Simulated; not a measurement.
# Structure: 1T-ZnBr₂ 4 layers

1T-ZnBr₂ 4 layers; a = 3.744 Å in the plane. This is the relaxed structure, by PBE with D3(BJ) dispersion.

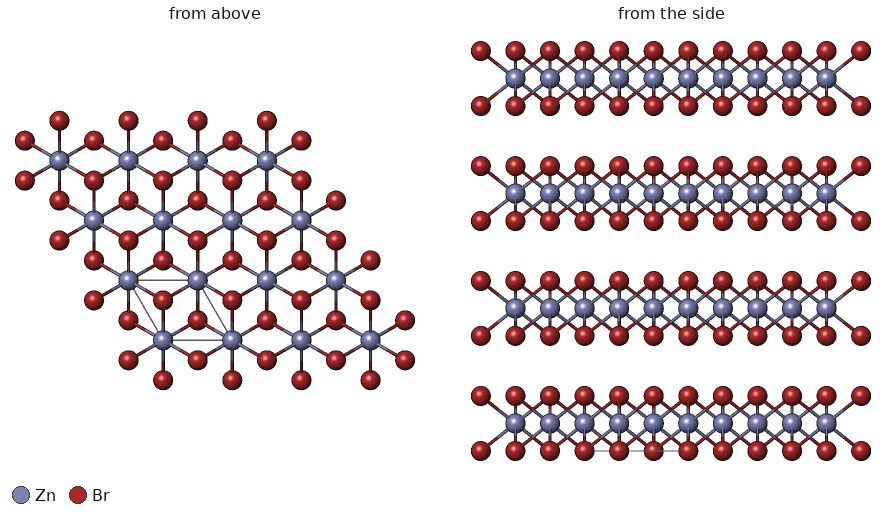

Four layers lie on one another. The gap between them, from the highest nuclei of one to the lowest of the next, measures 3.25 Å, and no bonds cross it. The closest atoms on its two sides are 3.91 Å apart. Each Zn has six Br neighbours, 2.62–2.63 Å away, at the corners of an octahedron. Seen from above, the upper and lower neighbours of Zn show at different places, turned by about 60°, which tells the octahedron from a prism.

Cost of the run (cell relaxation, PBE-D3(BJ), ZnBr2, 12 atoms, k-mesh 12×12×1, cutoff 420 eV): 2.9 min of wall time on 4 threads of Intel Xeon Platinum 8375C at 2.90GHz (Ice Lake), shared host.
